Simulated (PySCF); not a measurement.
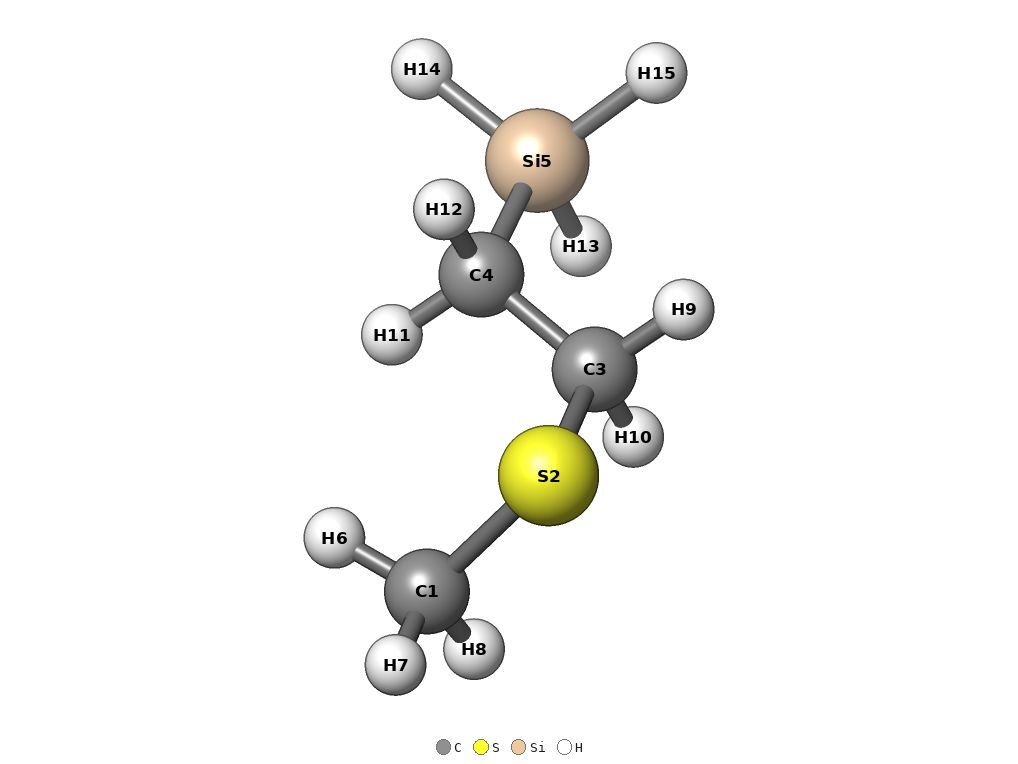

The computed structure is the end point of a PBE0-D3(BJ)/def2-SVP optimisation. No frequency run is at hand to confirm it as a minimum. Electric field gradients from the ground-state density, PBE0/STO-3G (PySCF 2.14.0), non-relativistic apart from any core potentials.

Give the largest field-gradient component, the quadrupole coupling constant and the asymmetry for 33S at S2 (Q = −67.81 mb), 2H at H6 (Q = 2.86 mb), 2H at H7 (Q = 2.86 mb).

```json
{"atom": "S2", "V_zz (a.u.)": "−4.458", "e²qQ/h (MHz)": "71.0", "η": "0.45"}
{"atom": "H6", "V_zz (a.u.)": "0.280", "e²qQ/h (MHz)": "0.188", "η": "0.02"}
{"atom": "H7", "V_zz (a.u.)": "0.282", "e²qQ/h (MHz)": "0.189", "η": "0.03"}
```

The PBE0/STO-3G NMR shielding run behind this (15 atoms in its input) needed 3.8 s (wall time) on one thread of Arm Neoverse V1, with a peak memory of 0.38 GiB. The host was shared with other jobs, which can slow a run.
